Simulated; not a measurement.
Appearance energy of a fragment ion: C2H2F4O → [CF3]+ + CH2FO + e⁻

Species: C2H2F4O `FCOC(F)(F)F`, singlet; [CF3]+ `F[C+](F)F`, singlet; CH2FO `[O]CF`, doublet. 

Shapes, held fixed at every level: PBE0-D4/def2-TZVP. Flexible molecules stand in one conformer, not always the lowest. Programs: an electronic-structure code. Electronic energies: no zero-point or thermal term.

```
               level                    kind  ΔE (eV)  less CCSD(T)/CBS estimate
         HF/def2-SVP            Hartree–Fock   +12.16                      -1.38
       HF/def2-TZVPP            Hartree–Fock   +11.79                      -1.75
 B3LYP-D4/def2-TZVPP           global hybrid   +13.18                      -0.36
  wB97X-V/def2-TZVPP  range-separated hybrid   +13.30                      -0.24
        MP2/def2-SVP     perturbation theory   +13.38                      -0.16
      MP2/def2-TZVPP     perturbation theory   +13.58                      +0.04
    CCSD(T)/def2-SVP   coupled cluster or CI   +13.14                      -0.40
CCSD(T)/CBS estimate   coupled cluster or CI   +13.54                       0.00
```

The highest level, CCSD(T)/CBS estimate, gives ΔE = +13.54 eV; the levels span +11.79 to +13.58. The column of differences is taken from that level and isn't an error. No measured value is set beside it here. Open shells run unrestricted unless RO is named. The CBS estimate extrapolates MP2 from def2-TZVPP and def2-QZVPP and adds CCSD(T) − MP2 in the triple-zeta set, cores frozen. The onset seen in experiment also holds zero-point changes and kinetic shifts.

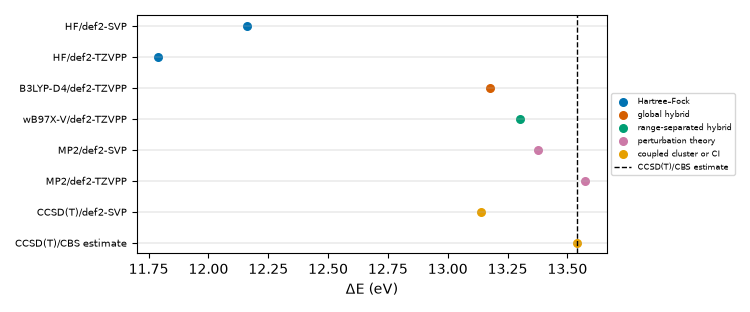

The values of the table, level by level.

Timing: 15 of the runs behind this (inputs of 4 to 9 atoms) took 0.95 s to 5 min of wall time each (median 6 s), on 2 to 4 threads of AMD EPYC 7R13 or Arm Neoverse V1 (where recorded), plus one NVIDIA H100 GPU for one of the runs. Of these: B3LYP-D4/def2-TZVPP single point (3 runs), 2 to 4.1 s each on 2 to 4 threads; PBE0-D4/def2-TZVP vibrational analysis (3 runs), 14 s to 2.3 min each on 2 to 4 threads. This isn't a like-for-like benchmark. Some hosts and some GPUs were shared, and the program was a development build.
